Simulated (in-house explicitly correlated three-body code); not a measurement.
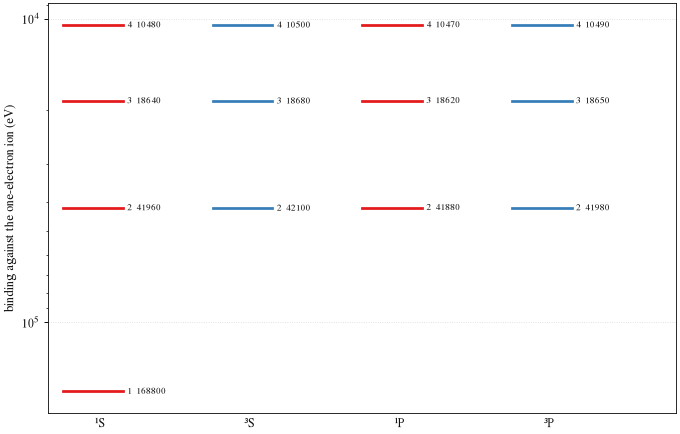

Two electrons around a point charge of unknown size. Computed variationally in 260 exponentially correlated functions with an in-house code, non-relativistic, converged to about 10⁻⁸ of the energy. The plot shows the bound S and P states that converged, by term and principal number n, on a logarithmic scale of binding.

Q: What is the nuclear charge?

A: Z = 112 (copernicium). The outer electron of the excited states sees a charge of Z − 1, so they are bound by about 13.6 (Z − 1)²/n² eV. The ground state is bound by 168.8 keV. The n = 2 states drawn run, from the deepest, 2 ³S (42.10 keV), 2 ³P (41.98 keV), 2 ¹S (41.96 keV), 2 ¹P (41.88 keV). Exchange puts 2 ³S below 2 ¹S by 132.0 eV and 2 ³P below 2 ¹P by 101.8 eV. Quantum defects n − (Z − 1)/√(2 E(binding)): 2 ³S 0.004, 2 ³P 0.002, 2 ¹S 0.001, 2 ¹P −0.001.

Run time: the run behind this needed 20 s of wall time on one thread of Intel Xeon 6975P-C (Granite Rapids). The host was shared, so the time is rough.
